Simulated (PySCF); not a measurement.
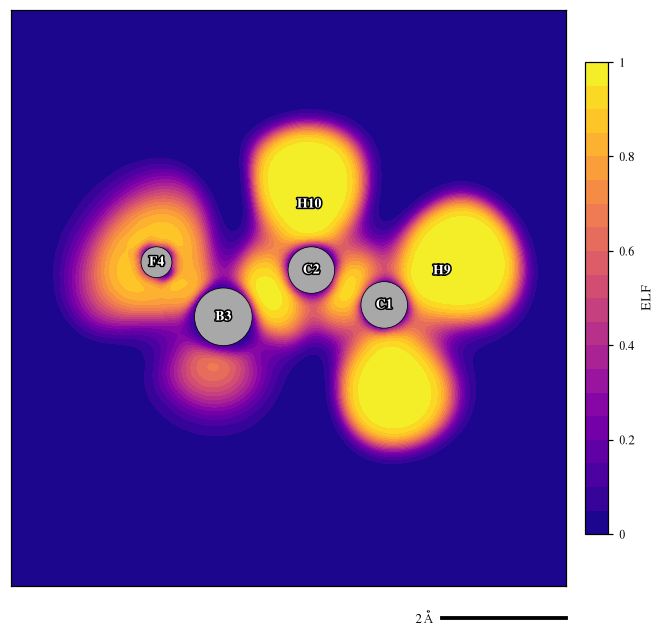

Figure 1: C4H7BFN. ELF on the plane of atoms C2, B3 and F4. Grey discs cover the atomic cores.

Geometry: GFN2-xTB.

Method: PySCF, PBE0/pcSseg-1, SCF density, gas phase, non-relativistic.

| atom | x (Å) | y (Å) | z (Å) |
| --- | --- | --- | --- |
| C | -2.1059 | 0.8684 | 0.6078 |
| C | -1.8370 | 0.3416 | -0.5739 |
| B | -0.9592 | -0.9836 | -0.8440 |
| F | -0.6552 | -1.1648 | -2.1955 |
| N | 0.3898 | -0.6817 | -0.1993 |
| C | 1.4237 | -0.3144 | 0.1344 |
| C | 2.7039 | 0.1396 | 0.5678 |
| H | -1.7274 | 0.4354 | 1.5222 |
| H | -2.7237 | 1.7461 | 0.7329 |
| H | -2.2442 | 0.8190 | -1.4576 |
| H | -1.3635 | -1.9842 | -0.3388 |
| H | 3.2599 | -0.6804 | 1.0227 |
| H | 3.2555 | 0.5149 | -0.2944 |
| H | 2.5826 | 0.9437 | 1.2935 |

### What does the map show?

Atoms in the plane: C, B, F and H. C–C (1.32 Å): the ELF peaks at about 0.90 between the atoms; a multiple bond. B–F (1.40 Å): the ELF peaks at about 0.85 between the atoms, as expected for a polar covalent bond. C–B (1.61 Å): the ELF peaks at about 1 between the atoms; a covalent bond. C–H (1.08 Å): the ELF climbs to about 1 towards the hydrogen, as it does in any bond to H (an ordinary covalent bond to hydrogen). The ELF also peaks beside F4, away from the bonds: lone-pair regions.

Timing: the PBE0/pcSseg-1 NMR shielding run behind this (14 atoms in its input) took 40 s of wall time on one thread of Arm Neoverse N1, with a peak memory of 0.71 GiB. The host was shared with other jobs.
